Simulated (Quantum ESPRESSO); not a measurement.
# Electron bands of MoSeS

A single layer of MoSeS with a hexagonal cell, 3.2 Å from its lowest to its highest nuclei, a = 3.252 Å in the plane. The plot shows bands computed with PBE in Quantum ESPRESSO (a plane-wave cutoff of 1415 eV). Dots are the computed points. Zero is the top of the valence band.

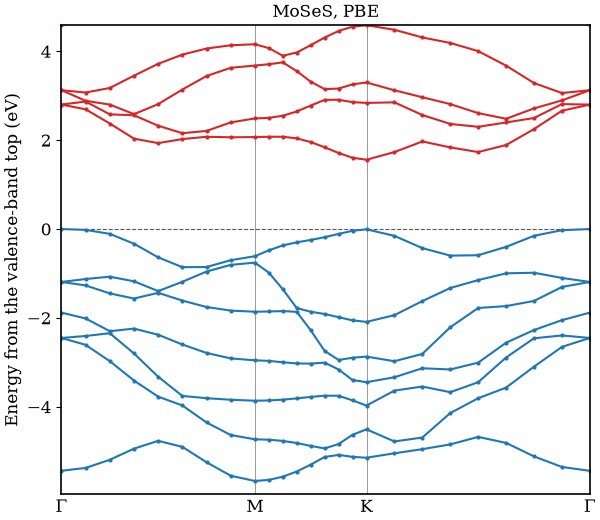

On the lines shown, the highest filled state is at Γ, the lowest empty one at K. The gap is 1.56 eV, only 6 meV less than the smallest vertical one. Another maximum, at K, lies only 6 meV lower. The top valence bands (7 of them) reach down to −5.7 eV. Gaps from PBE tend to fall short of measured ones, often by a third or more. Spin–orbit coupling isn't included.

| point | highest filled (eV) | lowest empty (eV) | difference (eV) |
| --- | --- | --- | --- |
| Γ | 0.00 | 2.80 | 2.80 |
| M | −0.61 | 2.07 | 2.68 |
| K | −0.01 | 1.56 | 1.57 |

Measured cost of this study's runs, whether or not they are used above (Quantum ESPRESSO's pw.x, PBE, MoSeS, 3 atoms, cutoff 104 Ry), all on 8 MPI ranks of Arm Neoverse V2, shared host:

| run | k-mesh | wall time |
| --- | --- | --- |
| SCF | 12×12×1 | 24 s |
| bands at fixed density | – | 8.1 s |

Each time is that of one step. Some steps read the files of earlier runs, which need not all be listed here.

[This study's Quantum ESPRESSO runs used version 7.5.]
